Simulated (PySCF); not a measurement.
# C₄H₅F: core binding energies at several levels of theory, part 2 of 4

PySCF 2.14.0. Atoms count from 0. The steps go on from the part before.

### 5 X-ray photoelectron lines: PBE0, X2C

The job: settings as JSON, then the geometry in Å.

```
{"job": {"kind": "xps", "xc": "PBE0"}, "charge": 0, "multiplicity": 1}
C      2.048710     0.499518    -0.016687
C      0.862956    -0.040316    -0.120171
C     -0.331718    -0.567108    -0.226994
C     -1.572602     0.062273     0.323306
F     -2.234283    -0.816460     1.146978
H      2.422234     1.202009    -0.769297
H      2.706347     0.261292     0.826100
H     -0.456228    -1.517244    -0.762229
H     -2.258310     0.333524    -0.499649
H     -1.327532     0.975445     0.889364
```

With the program's defaults for keys left out, this is: delta-SCF UKS PBE0, pcX-2 on the ionised atom, pcseg-1 elsewhere, spin-free X2C.

The program printed:

```text
ground state, core basis on atom 0 (C), 126 functions
  cycle   1  E = -254.98808874  |g| = 4.36e-01
  cycle   2  E = -254.96994991  |g| = 5.69e-01
  cycle   3  E = -255.02503901  |g| = 6.36e-02
  cycle   4  E = -255.02580302  |g| = 2.67e-02
  cycle   5  E = -255.02597459  |g| = 9.87e-03
  cycle   6  E = -255.02599707  |g| = 2.16e-03
  cycle   7  E = -255.02599929  |g| = 2.94e-04
  E(ground) = -255.02567685 Eh
hole in C 1s of atom 0
  cycle   1  E = -243.78645973  |g| = 1.51e+00
  cycle   2  E = -243.20625970  |g| = 1.71e+00
  cycle   3  E = -244.25590305  |g| = 4.34e-01
  cycle   4  E = -244.31215988  |g| = 2.80e-01
  cycle   5  E = -244.35186506  |g| = 6.33e-02
  cycle   6  E = -244.35359230  |g| = 1.52e-02
  cycle   7  E = -244.35374001  |g| = 3.58e-03
  cycle   8  E = -244.35376221  |g| = 2.35e-03
  cycle   9  E = -244.35377238  |g| = 1.34e-03
  cycle  10  E = -244.35377737  |g| = 7.61e-04
  cycle  11  E = -244.35377810  |g| = 2.74e-04
  E(ion) = -244.35348799 Eh   <S^2> = 0.7730   hole on atom = 1.000   binding energy = 290.405 eV
ground state, core basis on atom 1 (C), 126 functions
  cycle   1  E = -255.02864536  |g| = 6.07e-02
  cycle   2  E = -255.02846495  |g| = 3.38e-02
  cycle   3  E = -255.02850242  |g| = 3.16e-02
  cycle   4  E = -255.02875242  |g| = 7.80e-04
  cycle   5  E = -255.02875321  |g| = 2.30e-04
  E(ground) = -255.02852474 Eh
hole in C 1s of atom 1
  cycle   1  E = -243.77440831  |g| = 1.52e+00
  cycle   2  E = -243.06357925  |g| = 1.86e+00
  cycle   3  E = -244.28929300  |g| = 3.78e-01
  cycle   4  E = -244.34267420  |g| = 1.50e-01
  cycle   5  E = -244.35174899  |g| = 3.62e-02
  cycle   6  E = -244.35237637  |g| = 1.54e-02
  cycle   7  E = -244.35258009  |g| = 6.74e-03
  cycle   8  E = -244.35275563  |g| = 4.55e-03
  cycle   9  E = -244.35282642  |g| = 3.39e-03
  cycle  10  E = -244.35284918  |g| = 9.17e-04
  cycle  11  E = -244.35285027  |g| = 2.96e-04
  E(ion) = -244.35270323 Eh   <S^2> = 0.8204   hole on atom = 1.000   binding energy = 290.504 eV
ground state, core basis on atom 2 (C), 126 functions
  cycle   1  E = -255.02786727  |g| = 6.08e-02
  cycle   2  E = -255.02768662  |g| = 3.41e-02
  cycle   3  E = -255.02772061  |g| = 3.18e-02
  cycle   4  E = -255.02797532  |g| = 1.13e-03
  cycle   5  E = -255.02797693  |g| = 3.10e-04
  E(ground) = -255.02771225 Eh
hole in C 1s of atom 2
  cycle   1  E = -243.78581467  |g| = 1.52e+00
  cycle   2  E = -243.14943316  |g| = 1.78e+00
  cycle   3  E = -244.26640062  |g| = 4.18e-01
  cycle   4  E = -244.32285495  |g| = 2.39e-01
  cycle   5  E = -244.35101724  |g| = 6.24e-02
  cycle   6  E = -244.35267422  |g| = 1.58e-02
  cycle   7  E = -244.35282950  |g| = 4.50e-03
  cycle   8  E = -244.35285351  |g| = 2.83e-03
  cycle   9  E = -244.35286794  |g| = 1.55e-03
  cycle  10  E = -244.35287367  |g| = 8.15e-04
  cycle  11  E = -244.35287538  |g| = 2.83e-04
  E(ion) = -244.35263664 Eh   <S^2> = 0.7740   hole on atom = 1.000   binding energy = 290.484 eV
ground state, core basis on atom 3 (C), 126 functions
  cycle   1  E = -255.02887669  |g| = 6.13e-02
  cycle   2  E = -255.02883708  |g| = 2.80e-02
  cycle   3  E = -255.02889470  |g| = 2.22e-02
  cycle   4  E = -255.02898730  |g| = 3.02e-03
  cycle   5  E = -255.02899043  |g| = 4.37e-04
  E(ground) = -255.02857047 Eh
hole in C 1s of atom 3
  cycle   1  E = -243.72412548  |g| = 1.51e+00
  cycle   2  E = -242.52331266  |g| = 2.07e+00
  cycle   3  E = -244.14345325  |g| = 4.84e-01
  cycle   4  E = -244.22776008  |g| = 2.93e-01
  cycle   5  E = -244.26768046  |g| = 6.56e-02
  cycle   6  E = -244.26954968  |g| = 1.74e-02
  cycle   7  E = -244.26971842  |g| = 6.16e-03
  cycle   8  E = -244.26973887  |g| = 4.05e-03
  cycle   9  E = -244.26975185  |g| = 1.35e-03
  cycle  10  E = -244.26975536  |g| = 1.09e-03
  cycle  11  E = -244.26975595  |g| = 3.56e-04
  E(ion) = -244.26933377 Eh   <S^2> = 0.7652   hole on atom = 1.000   binding energy = 292.774 eV
ground state, core basis on atom 4 (F), 126 functions
  cycle   1  E = -255.07655608  |g| = 1.10e-01
  cycle   2  E = -255.07640273  |g| = 4.64e-02
  cycle   3  E = -255.07640427  |g| = 4.67e-02
  cycle   4  E = -255.07671572  |g| = 2.22e-03
  cycle   5  E = -255.07671612  |g| = 7.72e-04
  cycle   6  E = -255.07671653  |g| = 1.12e-04
  E(ground) = -255.07632660 Eh
hole in F 1s of atom 4
  cycle   1  E = -228.76564240  |g| = 2.59e+00
  cycle   2  E = -228.59983189  |g| = 2.15e+00
  cycle   3  E = -229.56574965  |g| = 4.69e-01
  cycle   4  E = -229.61701583  |g| = 3.08e-01
  cycle   5  E = -229.66695831  |g| = 6.09e-02
  cycle   6  E = -229.66850044  |g| = 2.55e-02
  cycle   7  E = -229.66879671  |g| = 4.53e-03
  cycle   8  E = -229.66880473  |g| = 2.28e-03
  cycle   9  E = -229.66880791  |g| = 4.03e-04
  E(ion) = -229.66843732 Eh   <S^2> = 0.7558   hole on atom = 1.000   binding energy = 691.384 eV
```

It took 23 s on 1 thread of Arm Neoverse V1, shared host; peak memory 0.47 GiB.

Binding energies by hole, beside the orbital energy of the ground state; the difference holds orbital relaxation and, for a density functional, its self-interaction error:

```
     hole  stands for                                environment  ΔSCF (eV)  −ε (eV)   ⟨S²⟩
C1s on C0          C0  terminal carbon of a cumulated C=C=C unit     290.41    278.9  0.773
C1s on C1          C1                central carbon of an allene     290.50    279.3  0.820
C1s on C2          C2  terminal carbon of a cumulated C=C=C unit     290.48    278.9  0.774
C1s on C3          C3                allylic sp3 CH2 bonded to F     292.77    280.6  0.765
F1s on F4          F4                  fluorine on an sp3 carbon     691.38    674.2  0.756
```

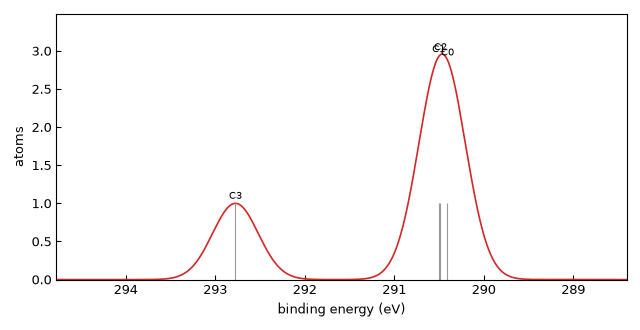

The C1s photoelectron lines, weighted by the number of atoms. Lines are broadened to a width of 0.60 eV (Gaussian).

### 6 Core-electron binding energies: PBE, X2C

Same as in step 5 but for these lines:

```diff
@@ -1,2 +1,2 @@
-{"job": {"kind": "xps", "xc": "PBE0"}, "charge": 0, "multiplicity": 1}
+{"job": {"kind": "xps", "xc": "PBE"}, "charge": 0, "multiplicity": 1}
 C      2.048710     0.499518    -0.016687
```

With the program's defaults for keys left out, this is: delta-SCF UKS PBE, pcX-2 on the ionised atom, pcseg-1 elsewhere, spin-free X2C.

The program printed:

```text
ground state, core basis on atom 0 (C), 126 functions
  cycle   1  E = -254.96103264  |g| = 4.98e-01
  cycle   2  E = -254.89812305  |g| = 7.74e-01
  cycle   3  E = -255.01233235  |g| = 1.29e-01
  cycle   4  E = -255.01565039  |g| = 4.67e-02
  cycle   5  E = -255.01612034  |g| = 2.40e-02
  cycle   6  E = -255.01627049  |g| = 2.94e-03
  cycle   7  E = -255.01627197  |g| = 9.97e-04
  cycle   8  E = -255.01627142  |g| = 4.23e-04
  E(ground) = -255.01586731 Eh
hole in C 1s of atom 0
  cycle   1  E = -243.79188072  |g| = 1.52e+00
  cycle   2  E = -241.23436903  |g| = 2.54e+00
  cycle   3  E = -243.79407651  |g| = 1.05e+00
  cycle   4  E = -244.26577975  |g| = 4.54e-01
  cycle   5  E = -244.32884538  |g| = 2.63e-01
  cycle   6  E = -244.35421871  |g| = 9.71e-02
  cycle   7  E = -244.35881697  |g| = 3.03e-02
  cycle   8  E = -244.35925159  |g| = 7.31e-03
  cycle   9  E = -244.35927936  |g| = 1.71e-03
  cycle  10  E = -244.35928086  |g| = 8.36e-04
  cycle  11  E = -244.35928128  |g| = 2.73e-04
  E(ion) = -244.35891089 Eh   <S^2> = 0.7660   hole on atom = 1.000   binding energy = 289.991 eV
ground state, core basis on atom 1 (C), 126 functions
  cycle   1  E = -255.01857398  |g| = 7.59e-02
  cycle   2  E = -255.01764882  |g| = 6.52e-02
  cycle   3  E = -255.01765395  |g| = 6.52e-02
  cycle   4  E = -255.01875051  |g| = 3.62e-03
  cycle   5  E = -255.01875479  |g| = 7.68e-04
  cycle   6  E = -255.01875523  |g| = 4.47e-04
  E(ground) = -255.01846356 Eh
hole in C 1s of atom 1
  cycle   1  E = -243.78278132  |g| = 1.53e+00
  cycle   2  E = -239.18663485  |g| = 3.37e+00
  cycle   3  E = -243.81285098  |g| = 1.15e+00
  cycle   4  E = -244.23817055  |g| = 5.40e-01
  cycle   5  E = -244.32425395  |g| = 2.61e-01
  cycle   6  E = -244.35317720  |g| = 8.73e-02
  cycle   7  E = -244.35750375  |g| = 3.72e-02
  cycle   8  E = -244.35811785  |g| = 8.45e-03
  cycle   9  E = -244.35816555  |g| = 2.11e-03
  cycle  10  E = -244.35817308  |g| = 1.10e-03
  cycle  11  E = -244.35817571  |g| = 8.47e-04
  cycle  12  E = -244.35817617  |g| = 1.86e-04
  E(ion) = -244.35797766 Eh   <S^2> = 0.7883   hole on atom = 1.000   binding energy = 290.087 eV
ground state, core basis on atom 2 (C), 126 functions
  cycle   1  E = -255.01762780  |g| = 7.56e-02
  cycle   2  E = -255.01682534  |g| = 6.05e-02
  cycle   3  E = -255.01660352  |g| = 6.59e-02
  cycle   4  E = -255.01777184  |g| = 5.37e-03
  cycle   5  E = -255.01777806  |g| = 1.14e-03
  cycle   6  E = -255.01777845  |g| = 4.51e-04
  E(ground) = -255.01744193 Eh
hole in C 1s of atom 2
  cycle   1  E = -243.79047891  |g| = 1.53e+00
  cycle   2  E = -242.30559437  |g| = 2.28e+00
  cycle   3  E = -244.11711994  |g| = 6.70e-01
  cycle   4  E = -244.20992906  |g| = 5.17e-01
  cycle   5  E = -244.34545062  |g| = 1.58e-01
  cycle   6  E = -244.35592729  |g| = 5.38e-02
  cycle   7  E = -244.35738757  |g| = 1.11e-02
  cycle   8  E = -244.35743167  |g| = 4.96e-03
  cycle   9  E = -244.35744265  |g| = 1.63e-03
  cycle  10  E = -244.35744464  |g| = 5.44e-04
  cycle  11  E = -244.35744447  |g| = 2.03e-04
  E(ion) = -244.35713726 Eh   <S^2> = 0.7668   hole on atom = 1.000   binding energy = 290.082 eV
ground state, core basis on atom 3 (C), 126 functions
  cycle   1  E = -255.01900751  |g| = 7.65e-02
  cycle   2  E = -255.01868532  |g| = 5.18e-02
  cycle   3  E = -255.01881295  |g| = 4.51e-02
  cycle   4  E = -255.01915230  |g| = 6.56e-03
  cycle   5  E = -255.01916107  |g| = 1.41e-03
  cycle   6  E = -255.01916224  |g| = 4.38e-04
  E(ground) = -255.01863204 Eh
hole in C 1s of atom 3
  cycle   1  E = -243.73087451  |g| = 1.52e+00
  cycle   2  E = -240.31200546  |g| = 2.73e+00
  cycle   3  E = -239.97837502  |g| = 2.59e+00
  cycle   4  E = -244.19663567  |g| = 4.62e-01
  cycle   5  E = -244.22446040  |g| = 3.75e-01
  cycle   6  E = -244.27011123  |g| = 1.26e-01
  cycle   7  E = -244.27842499  |g| = 2.38e-02
  cycle   8  E = -244.27867229  |g| = 1.02e-02
  cycle   9  E = -244.27870544  |g| = 6.90e-03
  cycle  10  E = -244.27873340  |g| = 1.02e-03
  cycle  11  E = -244.27873340  |g| = 1.93e-04
  E(ion) = -244.27819844 Eh   <S^2> = 0.7621   hole on atom = 1.000   binding energy = 292.262 eV
ground state, core basis on atom 4 (F), 126 functions
  cycle   1  E = -255.06658108  |g| = 1.38e-01
  cycle   2  E = -255.06591553  |g| = 7.78e-02
  cycle   3  E = -255.06560952  |g| = 9.07e-02
  cycle   4  E = -255.06680176  |g| = 5.65e-03
  cycle   5  E = -255.06681285  |g| = 1.65e-03
  cycle   6  E = -255.06681249  |g| = 3.21e-04
  E(ground) = -255.06631079 Eh
hole in F 1s of atom 4
  cycle   1  E = -228.76159505  |g| = 2.61e+00
  cycle   2  E = -227.08606169  |g| = 2.77e+00
  cycle   3  E = -228.32763101  |g| = 1.52e+00
  cycle   4  E = -229.50014346  |g| = 5.82e-01
  cycle   5  E = -229.59086462  |g| = 3.71e-01
  cycle   6  E = -229.65934607  |g| = 1.30e-01
  cycle   7  E = -229.66557291  |g| = 6.94e-02
  cycle   8  E = -229.66815145  |g| = 4.42e-03
  cycle   9  E = -229.66815830  |g| = 1.26e-03
  cycle  10  E = -229.66816030  |g| = 3.83e-04
  E(ion) = -229.66769382 Eh   <S^2> = 0.7548   hole on atom = 1.000   binding energy = 691.132 eV
```

It took 13 s on 1 thread of Arm Neoverse V1, shared host; peak memory 0.47 GiB.

The holes in one table. −ε is the ground-state orbital energy:

```
     hole  stands for                                environment  ΔSCF (eV)  −ε (eV)   ⟨S²⟩
C1s on C0          C0  terminal carbon of a cumulated C=C=C unit     289.99    269.5  0.766
C1s on C1          C1                central carbon of an allene     290.09    269.9  0.788
C1s on C2          C2  terminal carbon of a cumulated C=C=C unit     290.08    269.6  0.767
C1s on C3          C3                allylic sp3 CH2 bonded to F     292.26    271.3  0.762
F1s on F4          F4                  fluorine on an sp3 carbon     691.13    660.2  0.755
```

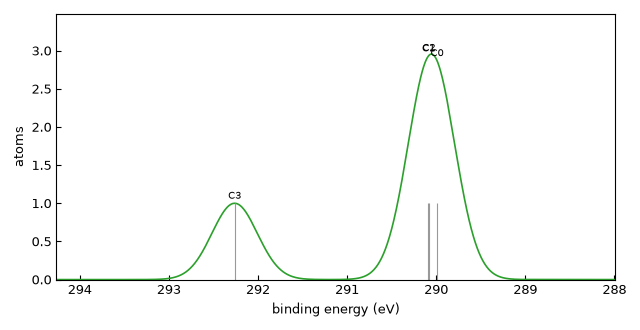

The C1s photoelectron lines, weighted by the number of atoms. Lines are broadened to a width of 0.60 eV (Gaussian).

(Continued in part 3 of 4.)
